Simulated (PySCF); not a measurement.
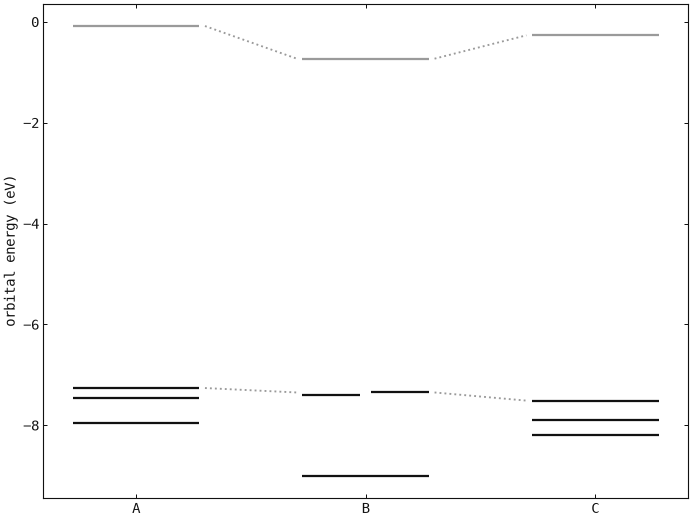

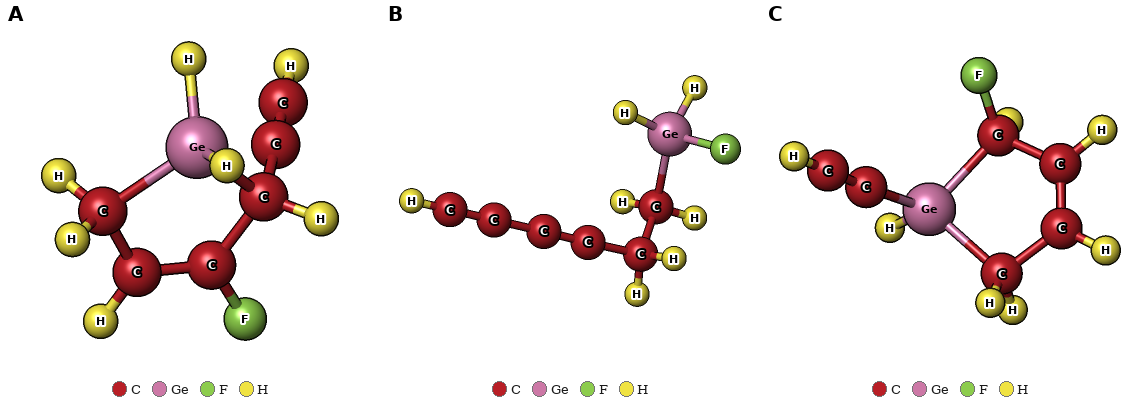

Related molecules: A is C₆H₇FGe, SMILES C#C[C@H]1[GeH2][CH2]C=C1F, singlet; B is C₆H₇FGe, SMILES C#CC#CC[CH2][GeH2][F], singlet; C is C₆H₇FGe, SMILES C#[C][Ge@@H]1[CH2]C=C[C@@H]1F, singlet. Frontier orbital energies, PBE0/def2-SVPD with PySCF 2.14.0, at a GFN2-xTB geometry (no frequency check); drawn are at most three filled levels and, in grey, the LUMO with any level within 0.03 eV of it; dotted lines join the HOMOs and the LUMOs.

> What does the change do to the frontier levels?

From A to B the HOMO falls by 0.09 eV and the LUMO falls by 0.65 eV, so the separation goes from 7.18 to 6.62 eV. From A to C the HOMO falls by 0.25 eV and the LUMO falls by 0.18 eV, so the separation goes from 7.18 to 7.24 eV.

Limits of at least one run: one conformer of a flexible molecule; the tight-binding geometry is rougher than a DFT one and adds to the error.

Timing: 3 timed runs behind this (TDDFT PBE0/def2-SVPD; inputs of 15 atoms) took 99 s to 1.8 min of wall time each, on one thread of Arm Neoverse N1. The hosts were shared with other jobs.
